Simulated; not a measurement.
# Geometry relaxation of C$_{2}$H$_{6}$Cl

- system: C$_{2}$H$_{6}$Cl, multiplicity 2
- method: UKS PBE0/def2-SVP

The input holds or restrains some coordinates. It belongs to a series of runs on one base structure; here: pulled along the bonds that form and break, towards end B. Figures and captions count atoms from 1; the log counts them from 0 in places.

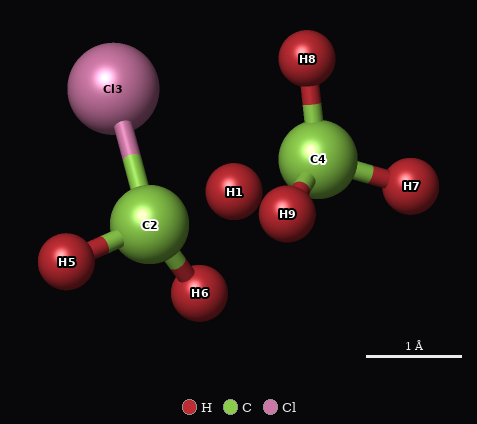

The starting structure (ball-and-stick view, seen at a tilt; atoms are numbered from 1 in the order of the input).

**Input file**
```yaml
crystal:
  periodic: [false, false, false]
  atoms:
    - { symbol: H, position_ang: [0.0161, -0.0715, 0.0044] }
    - { symbol: C, position_ang: [0.5271, 0.6389, -1.0852] }
    - { symbol: Cl, position_ang: [0.0431, 2.3005, -0.9389] }
    - { symbol: C, position_ang: [-0.4921, -0.7871, 1.0867] }
    - { symbol: H, position_ang: [0.0907, 0.179, -1.962] }
    - { symbol: H, position_ang: [1.6023, 0.5372, -1.0197] }
    - { symbol: H, position_ang: [0.3278, -0.8778, 1.7796] }
    - { symbol: H, position_ang: [-1.3048, -0.1893, 1.4611] }
    - { symbol: H, position_ang: [-0.8104, -1.7299, 0.674] }
magnetization:
  spin_polarized: true
  initial_magnetization: 1
basis:
  gaussian: { orbitals: def2-SVP }
hamiltonian:
  xc: pbe0
relax:
  f_tol: 0.15
  max_steps: 25
  restrain:
    - { distance: [0, 3], at: 1.07, k: 30.0 }
    - { distance: [1, 0], at: 2.37, k: 30.0 }
```

Launched with:
```bash
dft run input.yaml --threads 2 --pin off --max-ram 3072MiB --backend cpu --events-out ev --progress --plain --runs-dir out
```

**Log**
```
The last accepted step is kept in [file] (removed where the run ends without a failure and the disk answers)
Engine: dft, x86_64-unknown-linux-gnu
Functional definition: PBE0
  parameter a = 0.25
  parameter kappa = 0.804
  parameter beta = 0.06672455060314922
  exchange = (1 - a)*pbe_x(kappa = kappa, mu = beta*pi^2/3) + a*exact_x
  correlation = pbe_c(beta = beta)
832 factors; integrals over basis functions are off by at most 3.7e-4 eV
mean field evaluation 1: about -14672.9196 eV, gradient 3.4e1 eV
mean field evaluation 2: about -14670.6799 eV, gradient 4.0e1 eV
mean field evaluation 4: about -14679.5650 eV, gradient 1.3e0 eV
mean field evaluation 8: about -14679.5923 eV, gradient 5.2e-2 eV
mean field evaluation 16: about -14679.5923 eV, gradient 2.6e-5 eV
mean field -14679.59228433 eV, -539.4650662642 hartree, gradient 2.5e-5 eV, S^2 0.759623; 0 other end points of the search recorded, 0 dependent functions left out
the calculation of the forces begins
reference -14679.59230858 eV, -539.4650671554 hartree; 18, 17 occupied and 58, 59 virtual orbitals, 832 factors
relax step   1: F+E_penalty+E_count = -14679.59228433 eV  Δ(F+E_penalty+E_count) = +0.000e0 eV  max|allowed force component| = 1.043e0 eV/Å  E_restraint = 15.75559981 eV  max|allowed force component, restraints' pulls added| = 3.062e1 eV/Å  Δτ_max = 0.0000 Å  (29 SCF iters, accepted)
  distance H 0 - C 3 = 1.3935 Å
  distance C 1 - H 0 = 1.3975 Å
these checks for a lower state are left out or cut short: starts, cluster_reference, orbital_swaps, neighbouring_geometries, increment
832 factors; integrals over basis functions are off by at most 3.4e-4 eV
mean field -14679.97986812 eV, -539.4793097057 hartree, gradient 2.4e-5 eV, S^2 0.755408; 0 other end points of the search recorded, 0 dependent functions left out
the calculation of the forces begins
reference -14679.97989208 eV, -539.4793105863 hartree; 18, 17 occupied and 58, 59 virtual orbitals, 832 factors
relax step   2: F+E_penalty+E_count = -14679.97986812 eV  Δ(F+E_penalty+E_count) = -3.876e-1 eV  max|allowed force component| = 1.701e0 eV/Å  E_restraint = 6.19497768 eV  max|allowed force component, restraints' pulls added| = 1.885e1 eV/Å  Δτ_max = 0.1949 Å  (35 SCF iters, accepted)
  distance H 0 - C 3 = 1.1851 Å
  distance C 1 - H 0 = 1.7377 Å
these checks for a lower state are left out or cut short: starts, cluster_reference, orbital_swaps, neighbouring_geometries, increment
832 factors; integrals over basis functions are off by at most 3.4e-4 eV
mean field evaluation 32: about -14679.9881 eV, gradient 1.1e-5 eV
mean field -14679.98807065 eV, -539.4796111429 hartree, gradient 1.1e-5 eV, S^2 0.754876; 0 other end points of the search recorded, 0 dependent functions left out
the calculation of the forces begins
reference -14679.98809454 eV, -539.4796120211 hartree; 18, 17 occupied and 58, 59 virtual orbitals, 832 factors
relax step   3: F+E_penalty+E_count = -14679.98807065 eV  Δ(F+E_penalty+E_count) = -8.203e-3 eV  max|allowed force component| = 3.615e0 eV/Å  E_restraint = 1.08256411 eV  max|allowed force component, restraints' pulls added| = 6.366e0 eV/Å  Δτ_max = 0.1949 Å  (36 SCF iters, accepted)
  distance H 0 - C 3 = 0.9945 Å
  distance C 1 - H 0 = 2.1122 Å
these checks for a lower state are left out or cut short: starts, cluster_reference, orbital_swaps, neighbouring_geometries, increment
832 factors; integrals over basis functions are off by at most 3.7e-4 eV
mean field -14680.18404743 eV, -539.4868131569 hartree, gradient 1.4e-5 eV, S^2 0.754676; 0 other end points of the search recorded, 0 dependent functions left out
the calculation of the forces begins
reference -14680.18407153 eV, -539.4868140427 hartree; 18, 17 occupied and 58, 59 virtual orbitals, 832 factors
relax step   4: F+E_penalty+E_count = -14680.18404743 eV  Δ(F+E_penalty+E_count) = -1.960e-1 eV  max|allowed force component| = 1.141e0 eV/Å  E_restraint = 0.07212827 eV  max|allowed force component, restraints' pulls added| = 1.834e0 eV/Å  Δτ_max = 0.1949 Å  (30 SCF iters, accepted)
  distance H 0 - C 3 = 1.0917 Å
  distance C 1 - H 0 = 2.3041 Å
these checks for a lower state are left out or cut short: starts, cluster_reference, orbital_swaps, neighbouring_geometries, increment
832 factors; integrals over basis functions are off by at most 3.4e-4 eV
mean field -14680.32939973 eV, -539.4921547555 hartree, gradient 6.0e-6 eV, S^2 0.754879; 0 other end points of the search recorded, 0 dependent functions left out
the calculation of the forces begins
reference -14680.32942442 eV, -539.4921556626 hartree; 18, 17 occupied and 58, 59 virtual orbitals, 832 factors
relax step   5: F+E_penalty+E_count = -14680.32939973 eV  Δ(F+E_penalty+E_count) = -1.454e-1 eV  max|allowed force component| = 4.102e-1 eV/Å  E_restraint = 0.00417602 eV  max|allowed force component, restraints' pulls added| = 2.751e-1 eV/Å  Δτ_max = 0.1443 Å  (32 SCF iters, accepted)
  distance H 0 - C 3 = 1.0866 Å
  distance C 1 - H 0 = 2.3720 Å
these checks for a lower state are left out or cut short: starts, cluster_reference, orbital_swaps, neighbouring_geometries, increment
832 factors; integrals over basis functions are off by at most 3.6e-4 eV
mean field -14680.34044572 eV, -539.4925606879 hartree, gradient 1.1e-5 eV, S^2 0.754951; 0 other end points of the search recorded, 0 dependent functions left out
the calculation of the forces begins
reference -14680.34047052 eV, -539.4925615993 hartree; 18, 17 occupied and 58, 59 virtual orbitals, 832 factors
relax step   6: F+E_penalty+E_count = -14680.34044572 eV  Δ(F+E_penalty+E_count) = -1.105e-2 eV  max|allowed force component| = 3.698e-1 eV/Å  E_restraint = 0.00440011 eV  max|allowed force component, restraints' pulls added| = 8.380e-2 eV/Å  Δτ_max = 0.0733 Å  (32 SCF iters, accepted)
  distance H 0 - C 3 = 1.0867 Å
  distance C 1 - H 0 = 2.3738 Å
these checks for a lower state are left out or cut short: starts, cluster_reference, orbital_swaps, neighbouring_geometries, increment
832 factors; integrals over basis functions are off by at most 4.7e-4 eV
mean field -14680.26822551 eV, -539.4899066442 hartree, gradient 1.8e-5 eV, S^2 0.754189; 0 other end points of the search recorded, 0 dependent functions left out
the calculation of the forces begins
reference -14680.26825109 eV, -539.4899075843 hartree; 18, 17 occupied and 58, 59 virtual orbitals, 832 factors
relax step   7: F+E_penalty+E_count = -14680.26822551 eV  Δ(F+E_penalty+E_count) = +7.222e-2 eV  max|allowed force component| = 1.192e0 eV/Å  E_restraint = 0.00662767 eV  max|allowed force component, restraints' pulls added| = 1.281e0 eV/Å  Δτ_max = 0.1985 Å  (31 SCF iters, rejected (line search))
  distance H 0 - C 3 = 1.0907 Å
  distance C 1 - H 0 = 2.3662 Å
these checks for a lower state are left out or cut short: starts, cluster_reference, orbital_swaps, neighbouring_geometries, increment
832 factors; integrals over basis functions are off by at most 3.9e-4 eV
mean field evaluation 64: about -14680.3422 eV, gradient 1.6e-1 eV
mean field -14680.34262732 eV, -539.4926408604 hartree, gradient 7.0e-6 eV, S^2 0.754735; 0 other end points of the search recorded, 0 dependent functions left out
the calculation of the forces begins
reference -14680.34265267 eV, -539.4926417920 hartree; 18, 17 occupied and 58, 59 virtual orbitals, 832 factors
relax step   8: F+E_penalty+E_count = -14680.34262732 eV  Δ(F+E_penalty+E_count) = -2.182e-3 eV  max|allowed force component| = 3.335e-1 eV/Å  E_restraint = 0.00490588 eV  max|allowed force component, restraints' pulls added| = 2.797e-1 eV/Å  Δτ_max = 0.0987 Å  (30 SCF iters, accepted)
  distance H 0 - C 3 = 1.0881 Å
  distance C 1 - H 0 = 2.3699 Å
these checks for a lower state are left out or cut short: starts, cluster_reference, orbital_swaps, neighbouring_geometries, increment
832 factors; integrals over basis functions are off by at most 3.7e-4 eV
mean field -14680.34636578 eV, -539.4927782461 hartree, gradient 1.1e-5 eV, S^2 0.754783; 0 other end points of the search recorded, 0 dependent functions left out
the calculation of the forces begins
reference -14680.34639099 eV, -539.4927791729 hartree; 18, 17 occupied and 58, 59 virtual orbitals, 832 factors
relax step   9: F+E_penalty+E_count = -14680.34636578 eV  Δ(F+E_penalty+E_count) = -3.738e-3 eV  max|allowed force component| = 3.916e-1 eV/Å  E_restraint = 0.00466969 eV  max|allowed force component, restraints' pulls added| = 1.438e-2 eV/Å  Δτ_max = 0.0452 Å  (31 SCF iters, accepted)
  distance H 0 - C 3 = 1.0868 Å
  distance C 1 - H 0 = 2.3754 Å
```

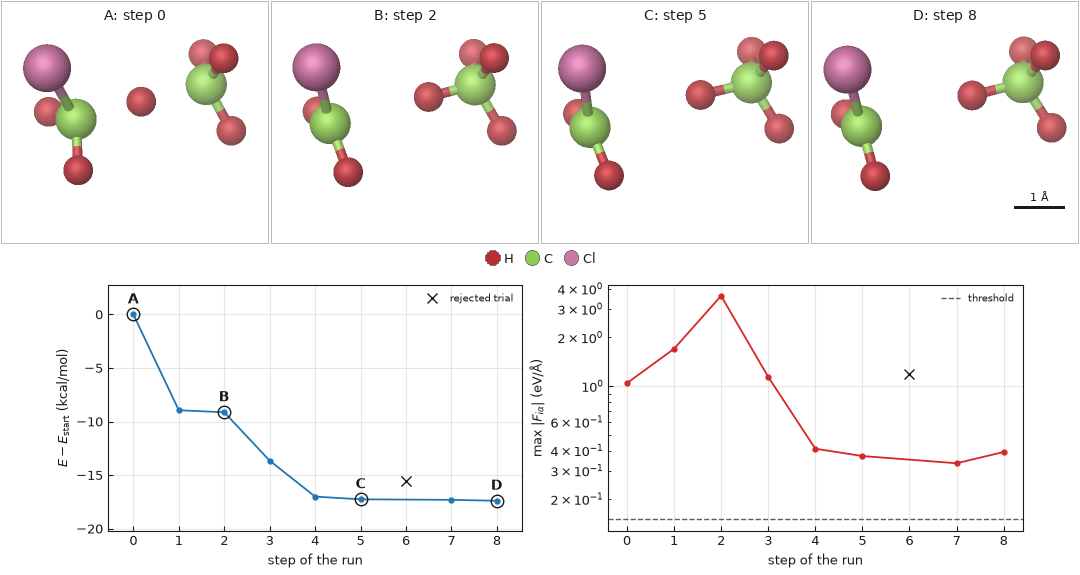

Frames of the restrained relaxation (ball-and-stick view, seen at a tilt) above the curves, on which the letters mark them (the first geometry is step 0 here and step 1 in the log).

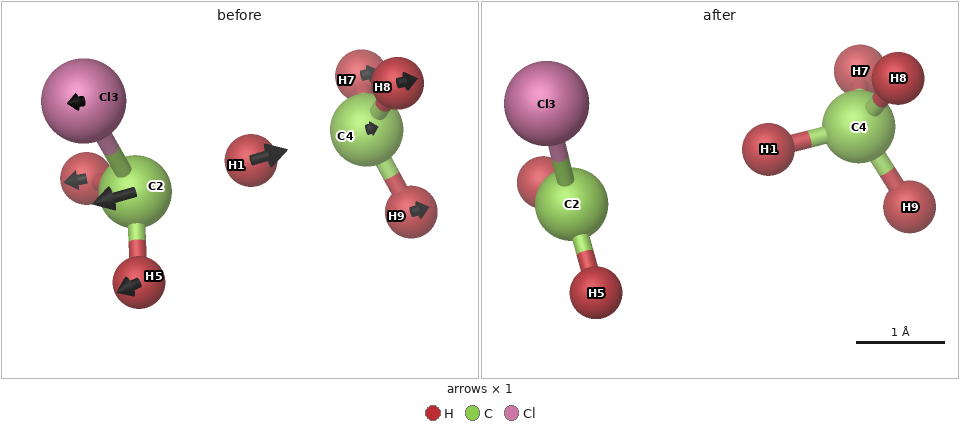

Before (left) and after (right) the restrained relaxation, at one scale (ball-and-stick view, seen at a tilt). The black arrows give the displacements, at true length. C2 moves most after the best rigid fit: 0.53 Å. Largest moves by element: C 0.53 Å, H 0.45 Å, Cl 0.21 Å. Distances before and after: H1–C4 1.393 → 1.087 Å, C2–Cl3 1.737 → 1.697 Å, C4–H7 1.077 → 1.098 Å, C2–H5 1.082 → 1.090 Å. New bonds form: H1–C4 (1.39 → 1.09 Å). Among the angles that change: H5–C2–H6 114.2° → 123.0°, Cl3–C2–H5 111.3° → 117.7°, H7–C4–H8 113.4° → 109.3°. The energy falls by 17.4 kcal/mol in 8 geometry steps. The largest force component goes from 1 to 0.39 eV/Å. The line search rejected the trial step at point 6 (counted from 0) and went back. (Atoms are counted from 1 in the order of the input.)

```
832 factors; integrals over basis functions are off by at most 3.7e-4 eV
mean field -14680.34636578 eV, -539.4927782461 hartree, gradient 1.1e-5 eV, S^2 0.754783; 1 other end points of the search recorded, 0 dependent functions left out
the calculation of the forces begins
reference -14680.34639099 eV, -539.4927791729 hartree; 18, 17 occupied and 58, 59 virtual orbitals, 832 factors
Total energy: -14680.34639099 eV, -539.4927791729 hartree
Atom 0 at    -0.156017    -0.288073     0.361373 Å, force     0.119896     0.190579    -0.269593 eV/Å
Atom 1 at     0.719423     0.901690    -1.498901 Å, force     0.074142     0.086182    -0.117497 eV/Å
Atom 2 at     0.107447     2.429641    -1.085193 Å, force     0.001727    -0.004542    -0.001750 eV/Å
Atom 3 at    -0.544573    -0.860636     1.199419 Å, force    -0.179610    -0.270122     0.391632 eV/Å
Atom 4 at     0.159717     0.310423    -2.223438 Å, force    -0.010564    -0.005042    -0.003746 eV/Å
Atom 5 at     1.743964     0.669787    -1.206681 Å, force    -0.007037     0.003520     0.001346 eV/Å
Atom 6 at     0.243517    -0.993753     1.952836 Å, force     0.001372    -0.002065     0.001319 eV/Å
Atom 7 at    -1.389936    -0.323679     1.650079 Å, force    -0.000812     0.004020    -0.002597 eV/Å
Atom 8 at    -0.883742    -1.845401     0.850505 Å, force     0.000886    -0.002530     0.000886 eV/Å
Dipole moment:     0.100661    -0.152015    -0.104156 e Å
```

**Trajectory as extended XYZ (Å, eV, eV/Å), 9 frames, from step=1 to step=9**
```
9
Properties=species:S:1:pos:R:3:forces:R:3 step=1 energy=-14679.59228
H     0.0161   -0.0715    0.0044   -0.1508  -0.2409   0.3371
C     0.5271    0.6389   -1.0852   -0.4029   0.0452   0.6305
Cl    0.0431    2.3005   -0.9389   -0.0709   0.1675   0.0479
C    -0.4921   -0.7871    1.0867    0.5124   0.6199  -1.0431
H     0.0907    0.1790   -1.9620   -0.2198  -0.2928  -0.3737
H     1.6023    0.5372   -1.0197    0.5033  -0.1256   0.0763
H     0.3278   -0.8778    1.7796    0.5515  -0.0358   0.4152
H    -1.3048   -0.1893    1.4611   -0.5335   0.4689   0.1986
H    -0.8104   -1.7299    0.6740   -0.1891  -0.6064  -0.2888
9
Properties=species:S:1:pos:R:3:forces:R:3 step=2 energy=-14679.97987
H    -0.0552   -0.1704    0.1564   -0.6280  -0.9297   1.3768
C     0.5805    0.7123   -1.1987   -0.1955   0.9863  -0.0600
Cl    0.0392    2.3215   -0.9406    0.0642  -0.1454  -0.0494
C    -0.4870   -0.7805    1.0761    0.8002   1.0978  -1.7011
H     0.0868    0.1749   -1.9824   -0.4431  -0.3812  -0.5841
H     1.6228    0.5388   -1.0249    0.7999  -0.0903   0.1899
H     0.3319   -0.8775    1.7815    0.1741  -0.1629   0.4269
H    -1.3078   -0.1855    1.4614   -0.3707   0.0869   0.3229
H    -0.8113   -1.7335    0.6713   -0.2012  -0.4614   0.0782
9
Properties=species:S:1:pos:R:3:forces:R:3 step=3 energy=-14679.98807
H    -0.1204   -0.2621    0.2963    1.7135   2.4110  -3.6150
C     0.6501    0.8147   -1.3493    0.2101   0.0108  -0.3402
Cl    0.0357    2.3321   -0.9390   -0.0549   0.1763   0.0203
C    -0.4832   -0.7747    1.0675   -1.4630  -2.1010   3.1099
H     0.0724    0.1652   -1.9968   -0.2111  -0.0177  -0.1676
H     1.6439    0.5375   -1.0172    0.2323   0.0845   0.1077
H     0.3285   -0.8827    1.7897   -0.0530  -0.1854   0.3304
H    -1.3120   -0.1904    1.4696   -0.2190  -0.1047   0.3143
H    -0.8153   -1.7396    0.6792   -0.1549  -0.2737   0.2402
9
Properties=species:S:1:pos:R:3:forces:R:3 step=4 energy=-14680.18405
H    -0.1190   -0.2603    0.2952    0.1054   0.1540  -0.2145
C     0.7274    0.9009   -1.5061    0.1718  -0.6560  -0.0217
Cl    0.0318    2.3439   -0.9373    0.0490  -0.0304  -0.0688
C    -0.5176   -0.8240    1.1408    0.5052   0.7717  -1.1410
H     0.0648    0.1660   -2.0019    0.2422   0.4896   0.1260
H     1.6510    0.5416   -1.0132   -0.3631   0.3450  -0.2525
H     0.3177   -0.9012    1.8186    0.1962  -0.3250   0.7567
H    -1.3276   -0.2064    1.4983   -0.5554  -0.0059   0.5839
H    -0.8287   -1.7605    0.7055   -0.3512  -0.7430   0.2319
9
Properties=species:S:1:pos:R:3:forces:R:3 step=5 energy=-14680.32940
H    -0.1316   -0.2683    0.3290    0.1262   0.1804  -0.2632
C     0.7364    0.9215   -1.5304    0.0239   0.0796  -0.0598
Cl    0.0868    2.4151   -1.0501    0.0381  -0.0635  -0.0383
C    -0.5261   -0.8433    1.1622   -0.1874  -0.2174   0.4102
H     0.1065    0.2416   -2.0995   -0.0901   0.0162  -0.0842
H     1.6932    0.6151   -1.1134    0.0992   0.0616   0.0327
H     0.2749   -0.9712    1.9151   -0.2751  -0.0271  -0.1391
H    -1.3751   -0.2832    1.5984    0.2113  -0.2319  -0.0436
H    -0.8652   -1.8273    0.7889    0.0539   0.2021   0.1853
9
Properties=species:S:1:pos:R:3:forces:R:3 step=6 energy=-14680.34045
H    -0.1555   -0.2474    0.3423    0.1135   0.1750  -0.2416
C     0.7414    0.9052   -1.5291    0.0283   0.1093  -0.0620
Cl    0.0707    2.3748   -1.0081    0.0258  -0.0243  -0.0340
C    -0.5359   -0.8356    1.1731   -0.1616  -0.2541   0.3698
H     0.1376    0.2595   -2.1635   -0.0400  -0.0068  -0.0538
H     1.7327    0.6358   -1.1694    0.0528   0.0187   0.0061
H     0.2617   -0.9708    1.9197   -0.0838  -0.0106  -0.0406
H    -1.3835   -0.3038    1.6305    0.0500  -0.0638  -0.0051
H    -0.8692   -1.8176    0.8045    0.0150   0.0566   0.0613
9
Properties=species:S:1:pos:R:3:forces:R:3 step=7 energy=-14680.26823 accepted=F
H    -0.1782   -0.3161    0.3990    0.0910   0.1339  -0.1986
C     0.6963    0.8787   -1.4466    0.6848  -0.1185  -1.1916
Cl    0.1340    2.4693   -1.1414    0.0328  -0.2595   0.0540
C    -0.5665   -0.8888    1.2421   -0.1085  -0.1853   0.2410
H     0.2008    0.3639   -2.3201    0.3899   0.4021   0.9908
H     1.8047    0.7358   -1.3109   -1.0597   0.0468   0.0435
H     0.2232   -1.0196    1.9918    0.0389  -0.0066   0.0434
H    -1.4094   -0.3501    1.6911   -0.0509   0.0282   0.0290
H    -0.9050   -1.8729    0.8950   -0.0183  -0.0411  -0.0115
9
Properties=species:S:1:pos:R:3:forces:R:3 step=8 energy=-14680.34263
H    -0.1668   -0.2793    0.3706    0.1091   0.1674  -0.2383
C     0.7199    0.8914   -1.4893    0.1609  -0.0375  -0.2765
Cl    0.1022    2.4205   -1.0743    0.0237  -0.0662  -0.0116
C    -0.5508   -0.8607    1.2064   -0.1527  -0.2377   0.3335
H     0.1678    0.3114   -2.2418    0.1378   0.1430   0.2131
H     1.7697    0.6865   -1.2398   -0.2659   0.0416  -0.0459
H     0.2403   -0.9963    1.9554    0.0135  -0.0031   0.0169
H    -1.3962   -0.3298    1.6625   -0.0190   0.0085   0.0119
H    -0.8864   -1.8436    0.8504   -0.0074  -0.0160  -0.0030
9
Properties=species:S:1:pos:R:3:forces:R:3 step=9 energy=-14680.34637
H    -0.1560   -0.2881    0.3614    0.1199   0.1906  -0.2696
C     0.7194    0.9017   -1.4989    0.0741   0.0862  -0.1175
Cl    0.1074    2.4296   -1.0852    0.0017  -0.0045  -0.0018
C    -0.5446   -0.8606    1.1994   -0.1796  -0.2701   0.3916
H     0.1597    0.3104   -2.2234   -0.0106  -0.0050  -0.0037
H     1.7440    0.6698   -1.2067   -0.0070   0.0035   0.0013
H     0.2435   -0.9938    1.9528    0.0014  -0.0021   0.0013
H    -1.3899   -0.3237    1.6501   -0.0008   0.0040  -0.0026
H    -0.8837   -1.8454    0.8505    0.0009  -0.0025   0.0009
```

**Key numbers**

- outcome: converged under the restraints of the input
- total energy: −14680.3464 eV
- mean-field energy: −14680.3464 eV
- ⟨S²⟩: 0.755
- largest force (length of the vector) at the end, held atoms and coordinates included: 0.509 eV/Å
- hardware: 2 threads of AMD EPYC (Zen 3), 16 GiB of memory available, shared host
- wall time: 14 s (CPU time 28 s)
- peak memory: 0.21 GiB
